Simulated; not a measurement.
# ClH3SSn···H2O: what the fields show

Input

```
crystal:
  periodic: [false, false, false]
  atoms:
    - { symbol: Sn, position_ang: [-0.015235, -0.685976, -0.41417] }
    - { symbol: O, position_ang: [0.4727, 0.249624, 2.559393] }
    - { symbol: H, position_ang: [-0.366548, 0.335494, 3.031669] }
    - { symbol: H, position_ang: [1.274705, 0.415657, -0.584969] }
    - { symbol: H, position_ang: [-1.528853, -0.134232, 0.160206] }
    - { symbol: Cl, position_ang: [-0.518274, -1.489051, -2.606955] }
    - { symbol: S, position_ang: [0.821859, -2.601821, 0.853847] }
    - { symbol: H, position_ang: [-0.368633, -3.249602, 0.83219] }
    - { symbol: H, position_ang: [0.686479, -0.711693, 2.633788] }
basis:
  gaussian: { orbitals: def2-SVP }
hamiltonian:
  xc: b3lyp
relax:
  f_tol: 0.03
  max_steps: 50
output:
  orbitals: {}
```

Run with:

```sh
dft run input.yaml --threads 2 --pin off --max-ram 3072MiB --backend cpu --events-out ev --progress --plain --runs-dir out
```

The fields are those of the run's last geometry, not of the input's.

Core potentials replace the inner electrons of Sn.

Computed with RKS B3LYP/def2-SVP.

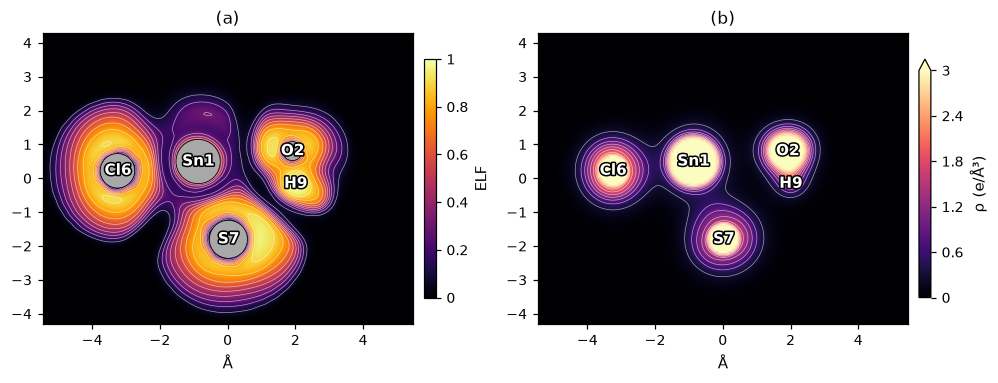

Figure 1. (a) electron localisation function; (b) electron density on the plane of atoms Cl6, Sn1 and S7. Grey discs cover the atomic cores in the ELF map.

**Describe what can be read from this map.**

- The plane passes through Sn, O, Cl, S and H nuclei.
- Sn1···O2 (2.80 Å): the density falls to about 0.14 e/Å³ on the way; the ELF dips to about 0.10 between them.
- Sn–Cl (2.40 Å): the density is about 0.49 e/Å³ at the midpoint; the ELF peaks at about 0.85 in the valence shell of Cl, 0.9 Å from its nucleus, and drops to about 0.15 between the two atoms.
- Sn–S (2.46 Å): the density is about 0.5 e/Å³ at the midpoint; the ELF peaks at about 0.85 in the valence shell of S, 0.9 Å from its nucleus, and drops to about 0.15 between the two atoms.
- O–H (0.97 Å): the density is about 3.7 e/Å³ at the midpoint; the ELF climbs to about 1 towards the hydrogen, as it does in any bond to H: a covalent bond by its length.
- The ELF also peaks beside S7 and Cl6, away from the bonds: lone-pair regions.

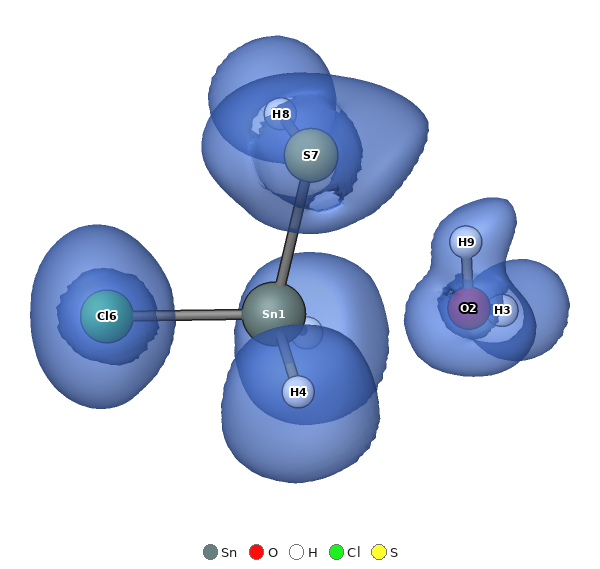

Figure 2. Isosurface of the electron localisation function at 0.75 (blue), seen across its widest extent. Core shells and regions of very low density are left out.

**Where are the electrons localised?**

At this value the surface marks out one region between bonded H–S atoms (shared pairs), two regions around hydrogen nuclei, one region wrapped around Cl (its valence shell) and one joined region spread over several atoms (H, O), in which their bonds and any lone pairs are merged.

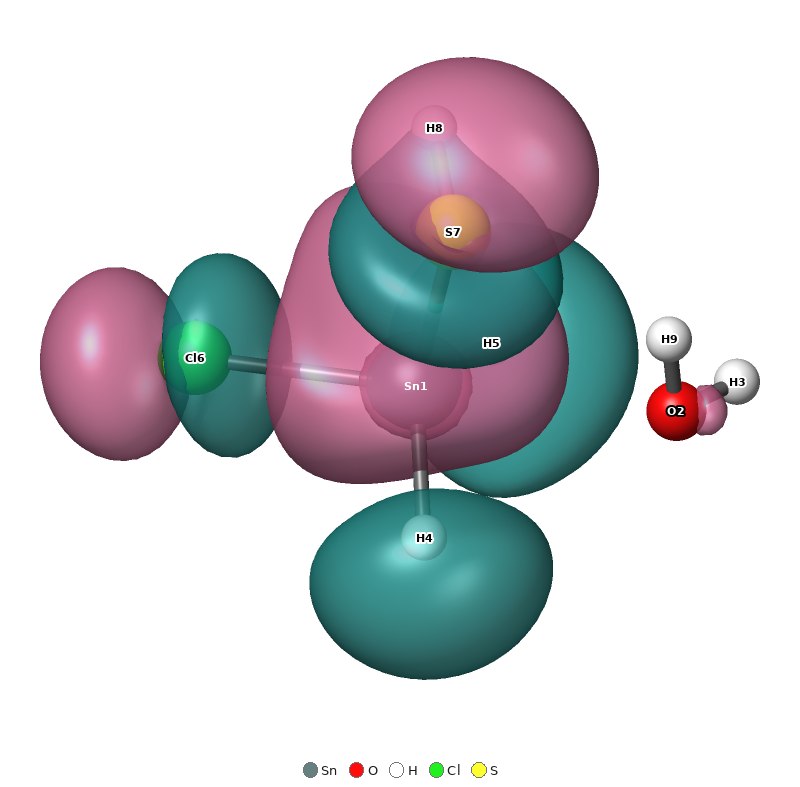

Figure 3. The LUMO at ±0.06 Å⁻³ᐟ² (teal and pink are the two phases), seen at a tilt.

**Where does this orbital lie, and at what energy?**

By Hirshfeld shares it lies mainly on Sn1 (about 40 %), S7 (about 25 %), Cl6 (about 15 %), H5 (about 10 %) and H4 (about 10 %). Its energy is −1.20 eV.

Cost: a run of the B3LYP/def2-SVP relaxation behind this (9 atoms in its input) took 27 s on 2 threads of Arm Neoverse V1, with a peak memory of 0.24 GiB. The host was shared, so the time is rough. The program was a development build.
